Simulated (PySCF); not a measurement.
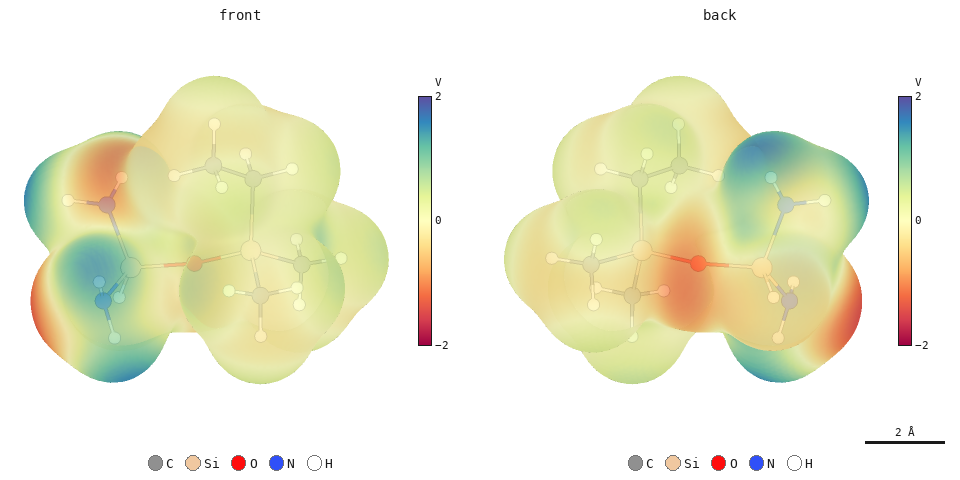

The picture shows: C₄H₁₆N₂OSi₂ (SMILES CC[Si](C)(C)O[SiH](N)N). The molecular electrostatic potential painted on the density surface at 0.002 e/bohr³, seen from the front and from behind; red is negative and blue positive.

Geometry: GFN2-xTB.

Computed with PBE0/pcSseg-1, SCF density, gas phase, non-relativistic in PySCF.

```xyz
25

C     1.5334    1.1863    1.3192
C     1.7026    0.9629   -0.1803
Si    0.6115   -0.4518   -0.8605
C     0.9563   -2.0737    0.0830
C     0.8891   -0.6892   -2.7272
O    -0.9614   -0.0712   -0.6881
Si   -2.2668    0.3122    0.2104
N    -2.6119   -0.6918    1.5641
N    -1.9627    1.8615    0.9063
H     2.1261    2.0352    1.6573
H     1.8535    0.3084    1.8749
H     0.4896    1.3788    1.5516
H     2.7532    0.7619   -0.3930
H     1.4578    1.8907   -0.6998
H     2.0015   -2.3621    0.0269
H     0.3696   -2.8923   -0.3239
H     0.6952   -1.9765    1.1329
H     0.6879    0.2233   -3.2790
H     1.9124   -0.9836   -2.9353
H     0.2368   -1.4609   -3.1226
H    -3.3618    0.1557   -0.7406
H    -2.7326   -1.6773    1.4040
H    -2.0950   -0.5429    2.4153
H    -1.6336    2.5848    0.2876
H    -2.6616    2.2358    1.5257
```

> Which sites attract a positive test charge, and which a negative one?

A positive charge is drawn to the negative regions and a negative charge to the positive ones. The most negative region (about −1.4 V, or −32 kcal/mol for a unit charge) lies over N8, the most positive (about +1.5 V, or +35 kcal/mol for a unit charge) over H22, H24 and H25. N8 is a likely acceptor of a hydrogen bond.

> What dipole moment does the calculation give?

Its dipole moment is 0.84 D.

Timing: the PBE0/pcSseg-1 NMR shielding run behind this (25 atoms in its input) took 87 s of wall time on one thread of Arm Neoverse V1, with a peak memory of 1.1 GiB. The host was shared with other jobs, which can slow a run.
